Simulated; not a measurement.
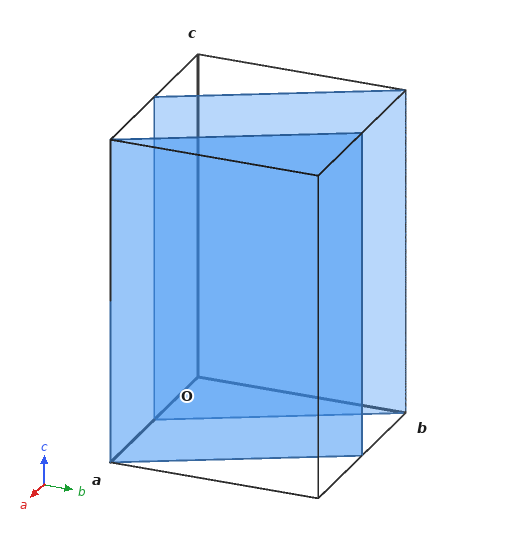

For InC2, coordinates from a relaxation with the program, DFT PBEsol, scalar-relativistic, plane waves, PAW; the starting structure was generated, so it need not be a known form of this composition: every member of one family of equally spaced planes, hx + ky + lz = a whole number, that cuts the unit cell is shaded (one member passes through the origin O, touching the cell only at an edge or corner). The drawing is computed from the coordinates (standard cell, symmetry found to 0.002 Å).

a = 3.917 Å, b = 3.917 Å, c = 6.154 Å, α = 90.00°, β = 90.00°, γ = 90.00°.

**Index the planes.**

(2 1 0); the opposite sign names the same planes. The member next to the origin meets the axes a at 1/2, b at 1, c never.

**What is the spacing?**

d = 1.752 Å.

**The space group is No. 139, I4/mmm. How many reflections hkl are equivalent to this one (itself included), and does it occur?**

8 reflections are equivalent in the Laue class 4/mmm. The reflection is systematically absent, by the centring.

Timing: the PBEsol cell relaxation behind this (3 atoms in its input) took 54 s (wall time) on one thread (processor not recorded). The program was a development build.
